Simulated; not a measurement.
# WS₂, WSe₂ and WTe₂ side by side

WS₂, WSe₂ and WTe₂ in single layers of one structure, each from a PBE calculation by the program. They differ in one element alone, S, Se and Te, which stand in one column of the periodic table. Each panel has its zero at its own valence-band top.

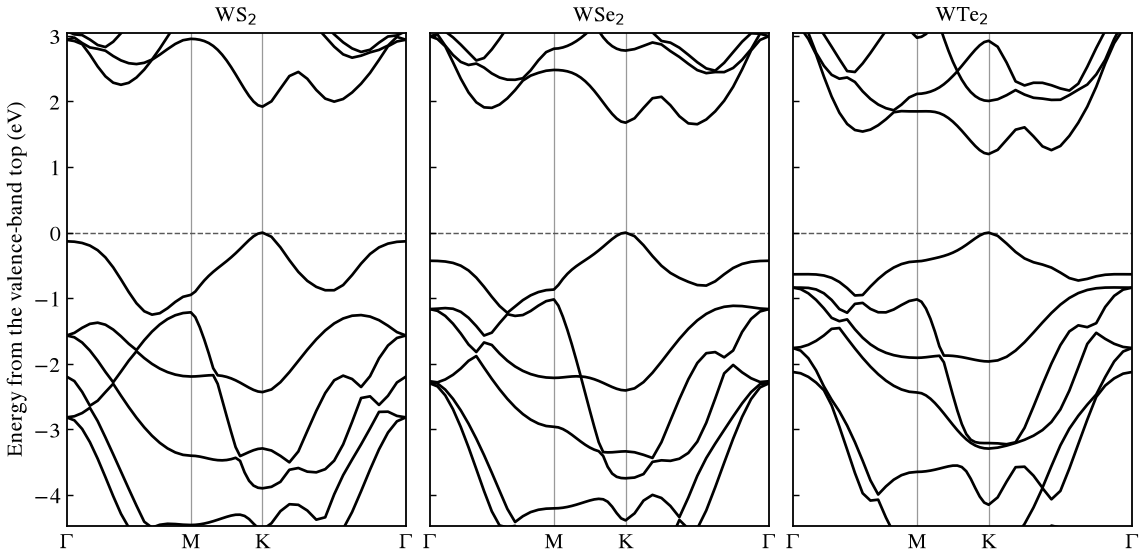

| compound | a (Å) | gap on the path (eV) | kind | valence top | conduction bottom |
| --- | --- | --- | --- | --- | --- |
| WS₂ | 3.16 | 1.92 | direct | K | K |
| WSe₂ | 3.28 | 1.65 | indirect | K | between Γ and K (about 50 % of the way from Γ) |
| WTe₂ | 3.51 | 1.20 | direct | K | K |

From WS₂ to WTe₂ the gap falls at each step, from 1.92 to 1.20 eV. WS₂ is direct, WSe₂ is indirect and WTe₂ is direct. Spin–orbit coupling is left out, which matters most for the heaviest of them.

Run times and hardware (SCF, bands and DOS, PBE-D3(BJ), 3 atoms, k-mesh 18×18×1, cutoff 420 eV), on shared hosts:

| formula | hardware | wall time |
| --- | --- | --- |
| WS2 | 2 threads of Arm Neoverse V2 | 8.7 s |
| WSe2 | 2 threads of Arm Neoverse V1 | 18 s |
| Te2W | 2 threads of AMD EPYC 9R14 (Zen 4) | 12 s |
